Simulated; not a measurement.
**AlClH$_{2}$O: density, localisation and related maps**

Input

```
crystal:
  periodic: [false, false, false]
  atoms:
    - {symbol: Al, position_ang: [-0.452060, -1.386521, 0.704372]}
    - {symbol: O, position_ang: [0.125366, 0.073274, -0.817357]}
    - {symbol: H, position_ang: [-0.383478, 0.270860, -1.610485]}
    - {symbol: Cl, position_ang: [0.369384, 0.145383, 2.080791]}
    - {symbol: H, position_ang: [0.340787, 0.897004, -0.357321]}
basis:
  gaussian: {orbitals: def2-TZVPP}
hamiltonian: {xc: pbe0, dispersion: d4}
output: {orbitals: {seedname: orbitals}}
```

Launched as:

```sh
dft run in.yaml --threads 2 --pin off --events-out ev --progress --plain --max-ram 4352MiB
```

The product side of a reaction path; geometry: PBE0-D4/def2-TZVP.

Method: RKS PBE0-D4/def2-TZVPP.

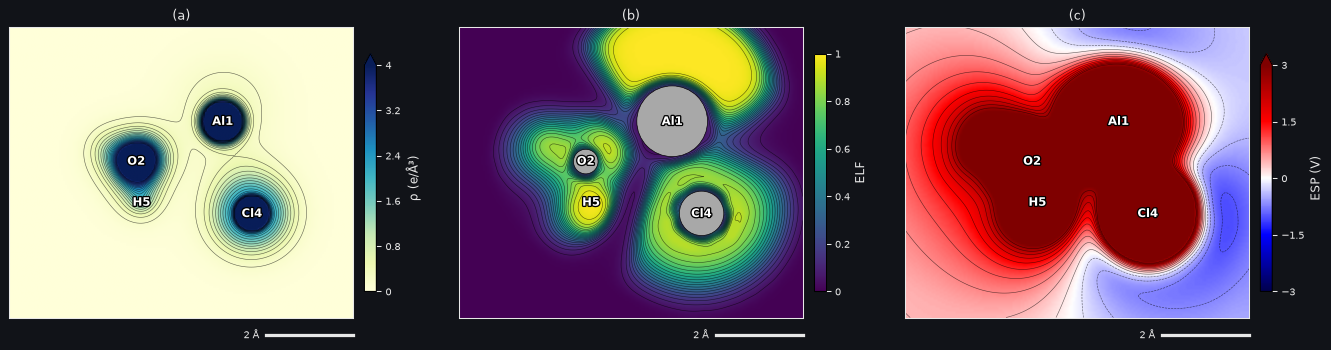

Figure 1. (a) total electron density; (b) ELF; (c) molecular electrostatic potential on the plane of atoms O2, Al1 and Cl4. Grey discs cover the atomic cores in the ELF map.

Q: Describe what can be read from this map.

A: The section cuts through Al, O, Cl and H sites. Al–O (2.19 Å): the density is about 0.3 e/Å³ at the midpoint, with its minimum of 0.24 e/Å³ about 0.9 Å from Al; the ELF peaks at about 0.90 in the valence shell of O, 0.6 Å from its nucleus, and is about 0.40 at the midpoint. Al–Cl (2.22 Å): ρ is about 0.6 e/Å³ halfway; the ELF peaks at about 0.85 in the valence shell of Cl, 0.9 Å from its nucleus, and is about 0.75 at the midpoint. O–H (0.97 Å): ρ at the midpoint is about 3.8 e/Å³; the ELF climbs to about 1 towards the hydrogen, as it does in any bond to H; an ordinary covalent bond to hydrogen. The ELF also peaks beside Cl4, away from the bonds: lone-pair regions. In this plane, outside the dense part of the molecule, the potential is most negative (−1.1 V) near Cl4.

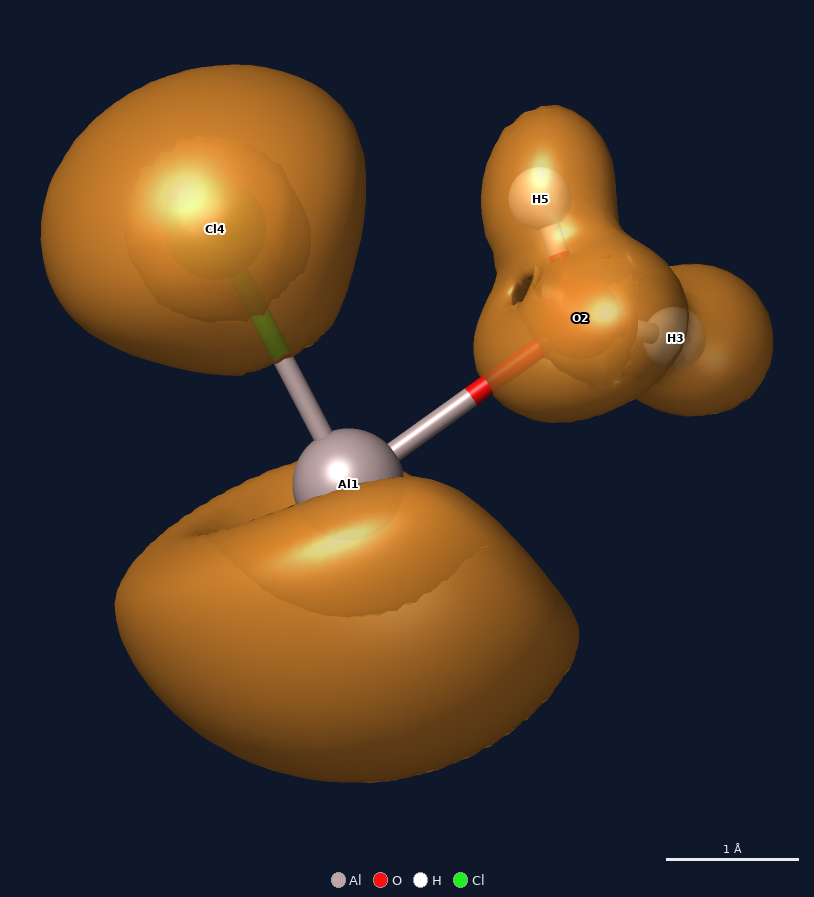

Figure 2. Isosurface of the electron localisation function at 0.75 (orange), seen at a tilt. Core shells and regions of very low density are left out.

Q: Identify the bonds, lone pairs and shells in this picture.

A: The surface consists of one region on Cl in which the atom's valence shell and bonds are merged, one lobe on Al, pointing away from the bonds (lone pairs) and one joined region spread over several atoms (H, O), in which their bonds and any lone pairs are merged.

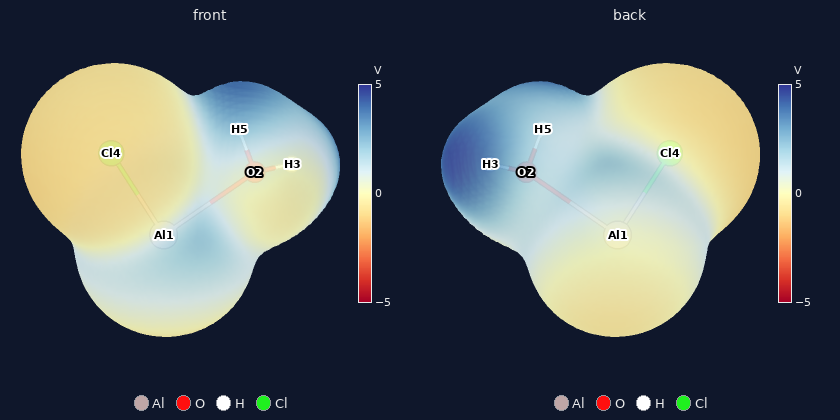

Figure 3. The electrostatic potential painted on the density surface at 0.004 e/bohr³, seen from the front and from behind; red is negative and blue positive.

Q: Which sites attract a positive test charge, and which a negative one?

A: A positive charge is drawn to the negative regions and a negative charge to the positive ones. The most negative region (about −1.0 V) lies over Cl4, the most positive (about +4.5 V) over H3.

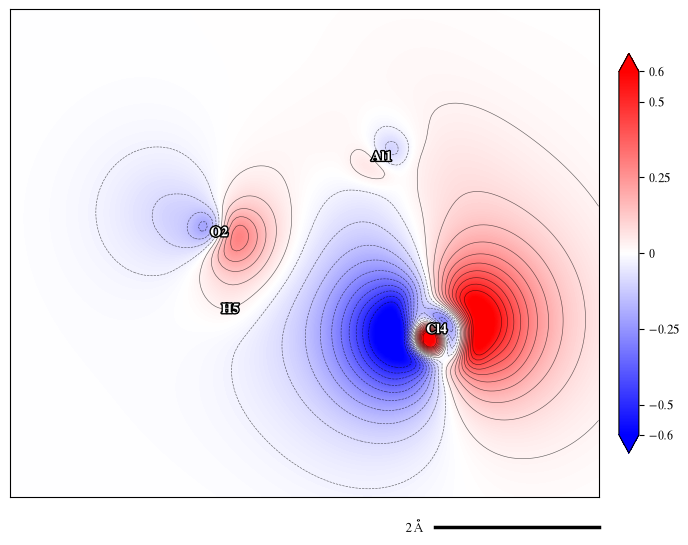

Figure 4. The HOMO−1 on the plane of atoms O2, Al1 and Cl4 (values in Å⁻³ᐟ²; the overall sign is arbitrary).

Q: Describe this orbital and give its energy.

A: By Hirshfeld shares it lies mainly on Cl4 (about 90 %); largely a lone pair of Cl4. Its energy is −8.62 eV.

Time and hardware: the PBE0-D4/def2-TZVPP run behind this (5 atoms in its input) took 1.4 s on 2 threads of Arm Neoverse V2. The host was shared with other jobs. The program was a development build.
